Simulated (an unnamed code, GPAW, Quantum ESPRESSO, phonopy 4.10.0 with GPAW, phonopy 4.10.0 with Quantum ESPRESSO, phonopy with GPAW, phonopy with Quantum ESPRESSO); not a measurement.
**GaSi (Pm-3m): modes at Γ in several programs**

Wanted: relaxed cell and Γ modes of GaSi (Pm-3m), from more than one program.

Method: DFT PBE, scalar-relativistic, plane waves, PAW (first level), in the unnamed code.

The structure was built from a prototype and need not be the compound's stable phase.

**1. The structure**

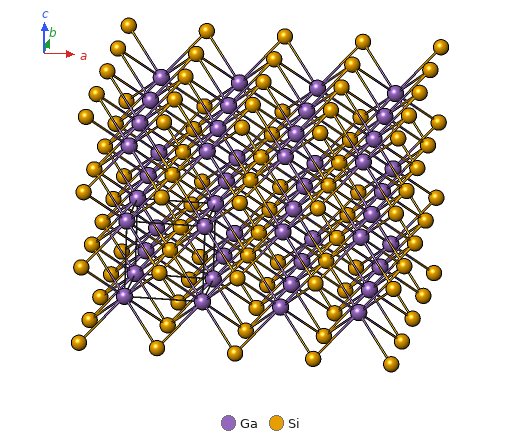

The cell as given, slightly off an axis (gallium purple, silicon orange). 3×3×2 cells are drawn. Some periodic images of atoms are drawn too.

**2. A first look**

A cheap run with smearing and empty bands tells whether the crystal has a gap, which sets the smearing width and the k meshes later on.

The input, input.yaml:

```yaml
crystal:
  lattice:
    - [3.18469252, 0.0, 0.0]
    - [0.0, 3.18469252, 0.0]
    - [0.0, 0.0, 3.18469252]
  atoms:
    - { symbol: Ga, position: [0.0, 0.0, 0.0] }
    - { symbol: Si, position: [0.5, 0.5, 0.5] }
kpoints:
  mp_grid: { grid: [6, 6, 6] }
hamiltonian:
  xc: pbe
scf:
  occupations: { method: gaussian, width: 0.1 }
output:
  forces: true
  stress: true
  eigenvalues: true
```

Command:

```bash
dft run input.yaml --threads 2 --pin off --max-ram 5120MiB --backend cpu --events-out ev --progress --plain --runs-dir out
```

The runs that follow: relaxation; tight relaxation; reference phonons by linear response; forces on displaced atoms, Quantum ESPRESSO PBE; force constants by phonopy, Quantum ESPRESSO PBE; the two compared: unnamed-code PBE and Quantum ESPRESSO PBE SSSP efficiency 60; forces on displaced atoms, GPAW PBE; from forces to phonons, GPAW PBE; side by side: unnamed-code PBE and GPAW PBE 500; all levels side by side. Settings of the main run: cutoff 420 eV, 12×12×12 k-mesh, Fermi-Dirac occupations, smearing width 0.1 eV.

Q: Predict the highest and lowest optical mode, unnamed-code PBE; and highest and lowest optical mode, Quantum ESPRESSO PBE SSSP efficiency 60.

2 atoms give 6 modes, of which three are translations at zero and 3 are optical. In the optical mode the centre of mass rests, so Si takes the share M(Ga)/(M(Si) + M(Ga)) = 71 % of the kinetic energy. With unnamed-code PBE the optical modes of GaSi at the zone centre lie at 150 cm⁻¹, so it is stable at Γ.

```
volume per atom                                                          : 17.1 Å³
highest and lowest optical mode, unnamed-code PBE                              : 150 and 150 cm⁻¹
highest and lowest optical mode, Quantum ESPRESSO PBE SSSP efficiency 60 : 150 and 150 cm⁻¹
highest and lowest optical mode, GPAW PBE 500                            : 162 and 162 cm⁻¹
highest optical zone-centre mode (no LO-TO term) (first level)           : 149.7 cm⁻¹
```

In the first level's cell, Quantum ESPRESSO PBE SSSP efficiency 60 misses unnamed-code PBE by 0.33 %, and GPAW PBE 500, the farthest of those kept, misses it by 8.1 % of its highest frequency (root mean square). Quantum ESPRESSO PBE SSSP efficiency 60 and GPAW PBE 500 stand 7.8 % apart by the same measure. Where modes are paired by rank, a crossing of modes can hide larger changes than these shares show. Run on this crystal but set aside and not shown: GPAW PBE dzp (a grid too coarse for forces; it missed the first level by 14 % in the root mean square). No row of the table has an imaginary mode at the zone centre; other wavevectors were not solved. These are harmonic frequencies at zero temperature: anharmonic shifts and linewidths and thermal expansion are left out. In a metal the frequencies hang on the k mesh and the smearing, most of all near Kohn anomalies. The runs are without spin polarisation, although the cell has an odd electron count or an open d or f shell, so a magnetic state was not tested. The structure is a hypothetical one, built on a prototype. The electrons are smeared by 0.1 eV in the forces, which acts like an electron temperature; in a metal or semimetal, modes can move by several per cent with it and with the k mesh.

Wall times in the study that this comes from, which may hold more runs than are used here (PBE, GaSi, 2 atoms), on shared hosts:

| program | run | k-mesh | cutoff | supercell | hardware | runs | wall time |
| --- | --- | --- | --- | --- | --- | --- | --- |
| unnamed code | SCF | 6×6×6 | 420 eV | – | 2 threads of Arm Neoverse N1 | 1 | 0.91 s |
| unnamed code | cell relaxation | 12×12×12 | 420 eV | – | 2 threads of Arm Neoverse N1 | 2 | 5.3 to 9.8 s each |
| unnamed code | DFPT phonons | 12×12×12 | 420 eV | – | 2 threads of Arm Neoverse N1 | 1 | 21 s |

[Host names and launcher messages were left out of these logs when they were recorded.]

[Logs are printed without paths, hosts, clocks, repeated set-up lines and the standing remarks that a program may print on its own settings, such as how far it seeks lower states.]

[Hosts, paths, dates, database ids (printed as entryN), source tags and the programs' standing remarks are cut or masked in the printed files.]

[This study's Quantum ESPRESSO runs used version 7.5.]
